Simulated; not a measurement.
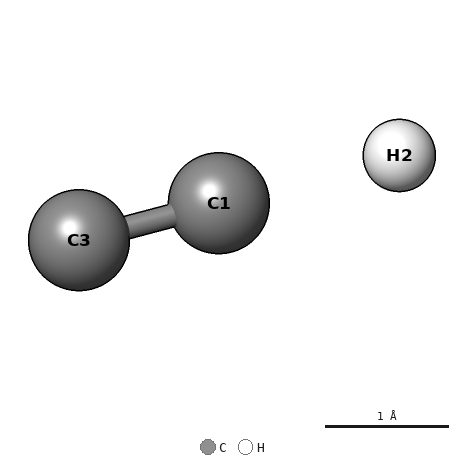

The species is neutral and a spin doublet. Geometry: a fixed input geometry, not necessarily a minimum. Basis: STO-3G. Computed at fixed atoms with the program. R, U and RO name restricted, unrestricted and restricted open-shell orbitals; core potentials come with def2 and Stuttgart sets past Kr, some runs use density fitting (about 1 meV), and each entry rests on the lowest determinant that the runs found.

```xyz
3
charge 0, multiplicity 2
C     0.0000    0.0000    0.0000
H     0.0000    0.0000   -1.5705
C     0.0000    0.0000    1.2170
```

Give total energies (hartree), correlation energies and ⟨S²⟩ of the determinant for RO-CCSD(T) (2 frozen); U-CCSD(T) (2 frozen).

| method | energy (Eh) | correlation (mEh) | ⟨S²⟩ |
| --- | --- | --- | --- |
| U-CCSD(T) (2 frozen) | -75.2468 | -154.6 | 1.67 |
| RO-CCSD(T) (2 frozen) | -75.2489 | -197.3 | 0.75 |
